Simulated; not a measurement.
# InPH4O (SMILES O[PH][InH2]) at MP2/def2-SVPD (core potential)

Aim: the vertical ionisation energy of InPH4O at MP2/def2-SVPD (core potential), from 2 runs. 

Program for the calculation: unnamed code.

53 further runs of the same task are left out: 53 set aside as unsound or not needed. Runs told in other sessions of the task aren't counted.

## (1) The structure to begin with

InPH4O: 7 atoms, total charge 0, spin state singlet. As SMILES, `O[PH][InH2]`. Geometry: relaxed at PBE0-D4/def2-TZVP. This is one conformer, not always the lowest.

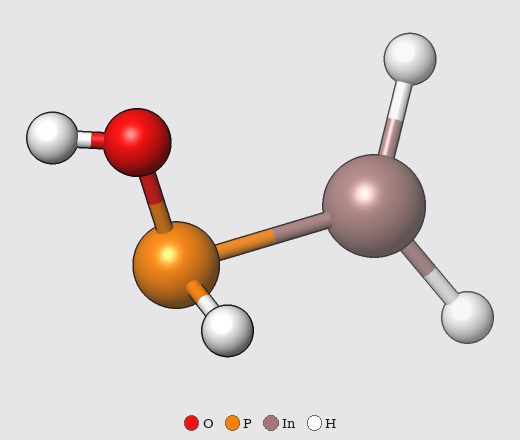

Viewed from a chosen angle; oxygen red, phosphorus orange, indium brown, hydrogen white.

## (2) A single-point energy at MP2/def2-SVPD (core potential)

molecule.yaml reads:

```yaml
crystal:
  periodic: [false, false, false]
  atoms:
    - symbol: O
      position_ang: [-1.844500, 0.146900, 0.079200]
    - symbol: P
      position_ang: [-0.622800, -0.370000, -0.935500]
    - symbol: In
      position_ang: [1.396900, 0.365900, 0.345900]
    - symbol: H
      position_ang: [-2.634300, 0.311800, -0.441900]
    - symbol: H
      position_ang: [-0.483700, -1.722100, -0.492200]
    - symbol: H
      position_ang: [1.278200, 1.623200, 1.518000]
    - symbol: H
      position_ang: [2.910100, -0.355700, -0.073500]
basis:
  gaussian:
    orbitals: def2-SVPD
correlation:
  method: mp2
  frozen_orbitals: {H: 0, In: 4, O: 1, P: 5}
accuracy: high
```

Command:

```console
dft run molecule.yaml --threads 1 --pin off --max-ram 3480MiB --events-out events.jsonl --progress --plain --runs-dir runs
```

Standard output:

```text
Warning: RAYON_NUM_THREADS=1 ignored (pool sized by the plan → 1); use --threads N
Functional definition: HF
  name "HF"
  exchange = exact_x
  correlation = 0
2372 factors; integrals over basis functions are off by at most 3.2e-9 eV
mean field evaluation 1: about -16513.8745 eV, gradient 3.1e1 eV
mean field evaluation 2: about -16513.9372 eV, gradient 3.1e1 eV
mean field evaluation 4: about -16516.0829 eV, gradient 2.8e0 eV
mean field evaluation 8: about -16516.1221 eV, gradient 1.6e-1 eV
mean field -16516.12230969 eV, -606.9562998514 hartree, gradient 9.6e-8 eV, S^2 0.000000; 0 other end points of the search recorded, 0 dependent functions left out
10 core orbitals not correlated: weight in the atoms' cores, before any rotation towards them, 1.000 or more for the frozen orbitals, at most 0.000 for the correlated occupied ones
reference -16516.12230969 eV, -606.9562998514 hartree; 14, 14 occupied and 87, 87 virtual orbitals, 2372 factors
second order -11.52791688 eV of doubles, -0.00000000 eV of singles
Total energy: -16527.65022657 eV, -607.3799429827 hartree
```

Wall time 6.9 s (1 thread of Arm Neoverse V1, shared host); peak memory 0.36 GiB.

## (3) The doublet cation at the same level

in.yaml reads:

```yaml
basis:
  gaussian: {orbitals: def2-SVPD}
crystal:
  periodic: [false, false, false]
  atoms:
    - {symbol: O, position_ang: [-1.844500, 0.146900, 0.079200]}
    - {symbol: P, position_ang: [-0.622800, -0.370000, -0.935500]}
    - {symbol: In, position_ang: [1.396900, 0.365900, 0.345900]}
    - {symbol: H, position_ang: [-2.634300, 0.311800, -0.441900]}
    - {symbol: H, position_ang: [-0.483700, -1.722100, -0.492200]}
    - {symbol: H, position_ang: [1.278200, 1.623200, 1.518000]}
    - {symbol: H, position_ang: [2.910100, -0.355700, -0.073500]}
total_charge: 1
magnetization: {spin_polarized: true, initial_magnetization: 1}
correlation: {method: mp2, frozen_orbitals: {H: 0, In: 4, O: 1, P: 5}}
accuracy: high
```

Command:

```console
dft run in.yaml --threads 1 --pin off --max-ram 3480MiB --events-out events.jsonl --progress --plain --runs-dir runs
```

Standard output:

```text
Warning: RAYON_NUM_THREADS=1 ignored (pool sized by the plan → 1); use --threads N
[... 4 set-up lines as earlier in the session ...]
2372 factors; integrals over basis functions are off by at most 3.2e-9 eV
mean field evaluation 1: about -16502.2047 eV, gradient 3.8e1 eV
mean field evaluation 2: about -16502.2708 eV, gradient 3.8e1 eV
mean field evaluation 4: about -16508.2332 eV, gradient 2.8e0 eV
mean field evaluation 8: about -16508.3699 eV, gradient 5.4e-1 eV
mean field evaluation 16: about -16508.3889 eV, gradient 1.6e-8 eV
mean field -16508.38891459 eV, -606.6721028234 hartree, gradient 4.5e-8 eV, S^2 0.771061; 1 other end points of the search recorded, 0 dependent functions left out
10 core orbitals not correlated: weight in the atoms' cores, before any rotation towards them, 1.000 or more for the frozen orbitals, at most 0.000 for the correlated occupied ones
reference -16508.38891459 eV, -606.6721028234 hartree; 14, 13 occupied and 87, 88 virtual orbitals, 2372 factors
second order -10.75634508 eV of doubles, -0.00000000 eV of singles
Total energy: -16519.14525968 eV, -607.0673912143 hartree
```

Wall time 9.9 s (1 thread of Arm Neoverse V1, shared host); peak memory 0.45 GiB.

## (4) What came out

At MP2/def2-SVPD (core potential), 10 core orbitals frozen:

| quantity | value |
| --- | --- |
| singlet InPH4O: total energy | -607.37994 Eh |
| singlet InPH4O: correlation energy (10 core orbitals frozen) | -423.6 mEh |
| doublet cation: total energy | -607.06739 Eh |
| doublet cation: correlation energy (10 core orbitals frozen) | -395.3 mEh |
| doublet cation: ⟨S²⟩ of the reference determinant | 0.771 |
| vertical ionisation energy (to the doublet cation) | 8.505 eV |

The vertical ionisation energy comes to 8.50 eV (821 kJ/mol).
